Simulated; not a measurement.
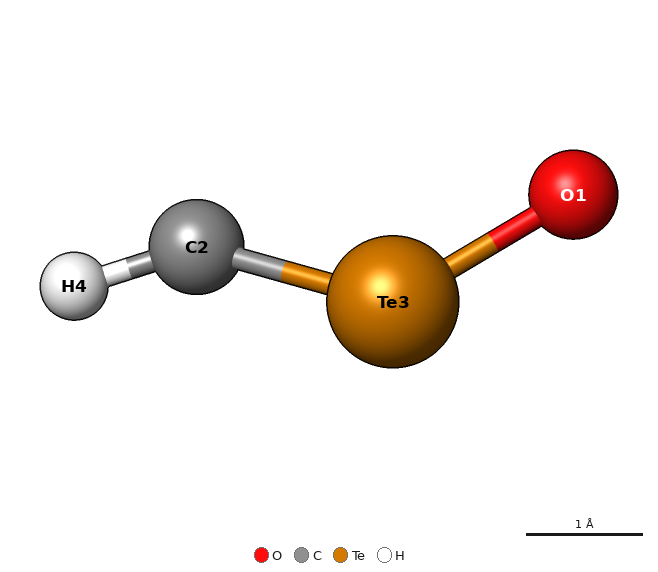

Orthographic view with a scale bar. Charge +1, singlet. The geometry was computed by an optimisation with PBE-D4/def2-SVP. No frequency run is at hand to confirm it as a minimum.

Give an XYZ file in the frame of the picture: x to the right, y up, z towards the viewer, origin at the mean of the atomic positions.

```xyz
4
CHOTe
O    2.29   0.54   0.22
C   -0.98   0.09  -0.33
Te   0.72  -0.38   0.47
H   -2.04  -0.25  -0.37
```

Time and hardware: the calculation behind this (4 atoms in its input) took 28 s (wall time) on 2 threads of Arm Neoverse N1. The host was shared, and the program was a development build.
